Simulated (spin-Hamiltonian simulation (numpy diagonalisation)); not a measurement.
# Powder EPR of a phosphorus-centred radical at 9.8 GHz

This powder spectrum is simulated, not measured: a spin Hamiltonian for a phosphorus-centred radical with chosen parameters was diagonalised for many field directions at 9.8 GHz.

| parameter | value |
| --- | --- |
| electron spin S | 1/2 |
| g along x, y, z | 2.0023, 1.9993, 1.9984 |
| A(³¹P) along x, y, z (MHz) | 1479, 1479, 1932 |
| isotopes | natural |
| neighbouring atoms | 4 × C, 24.6 MHz (isotropic) and a dipolar part of 2.70 MHz to ¹³C |
| microwave frequency (GHz) | 9.8 |
| line width, peak to peak (mT) | 1.5 |

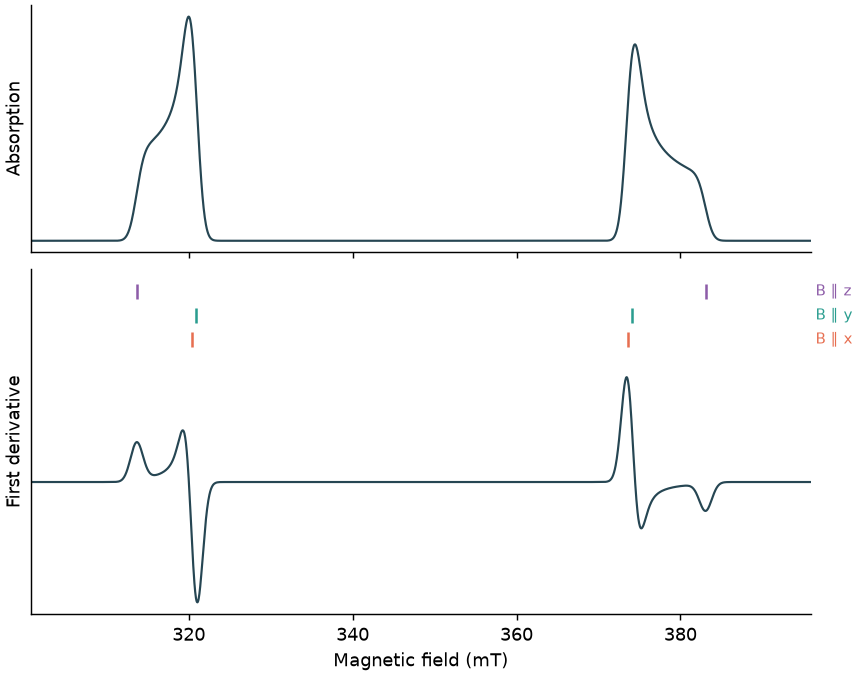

The marks above the curve show where single crystallites absorb with the field along the named axis, the nucleus included. The ³¹P nucleus (spin 1/2) splits the signal into two. The widest comb belongs to crystallites whose z axis lies along the field: 313.6 to 383.1 mT in steps of 69.47 mT. With g = 1.998, g μ_B ΔB/h is 1943 MHz, near the |A| of 1932 MHz that was put in; the two agree exactly only for couplings that are small beside the microwave quantum. The anisotropy of g shifts the field by 0.68 mT at most, less than the line width of 1.5 mT, so it isn't resolved.
